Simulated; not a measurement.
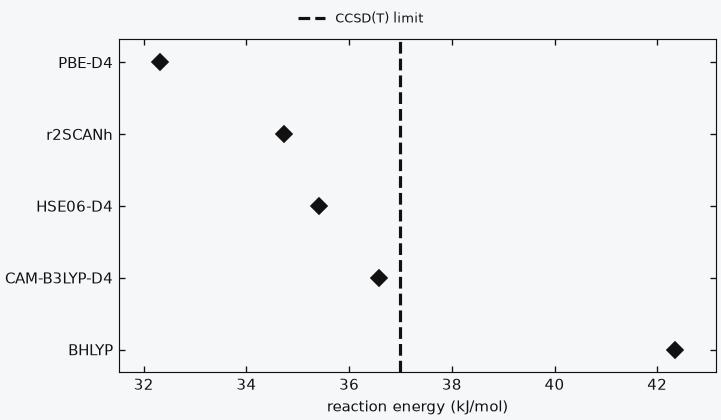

Electronic reaction energy of GaH₂SeSF ([F][Ga]([SH])[SeH]) + CH₅BO (CBO) → CH₅BOSe (CB(O)[SeH]) + GaH₂SF ([F][GaH][SH]) (SMILES in brackets) at several levels (functionals in def2-TZVPP unless a basis is named), isolated molecules at PBE0-D4 triple-zeta geometries, minima by their frequencies, no zero-point or thermal terms. The line is frozen-core CCSD(T) at the basis limit (MP2 extrapolated from triple and quadruple zeta, plus CCSD(T) less MP2 in a smaller set). No dispersion term is added to r2SCANh and BHLYP.

### What do zero-point energy and temperature add?

Zero-point change −3.7 kJ/mol; at 298.15 K and 1 bar the CCSD(T) limit plus thermal terms gives an enthalpy of reaction of 31.8 and a free energy of 32.3 kJ/mol (harmonic PBE0-D4 modes, ideal gas).

### Give the values.

| level | kJ/mol | less CCSD(T) limit |
| --- | --- | --- |
| PBE-D4 | 32.3 | −4.7 |
| r2SCANh | 34.7 | −2.3 |
| HSE06-D4 | 35.4 | −1.6 |
| CAM-B3LYP-D4 | 36.6 | −0.4 |
| BHLYP | 42.3 | 5.4 |
| CCSD(T) limit | 37.0 | 0.0 |

Known limits of this run: no scalar relativity up to krypton; outer-core shells are correlated without core-valence functions, which makes the correlated values less sure.
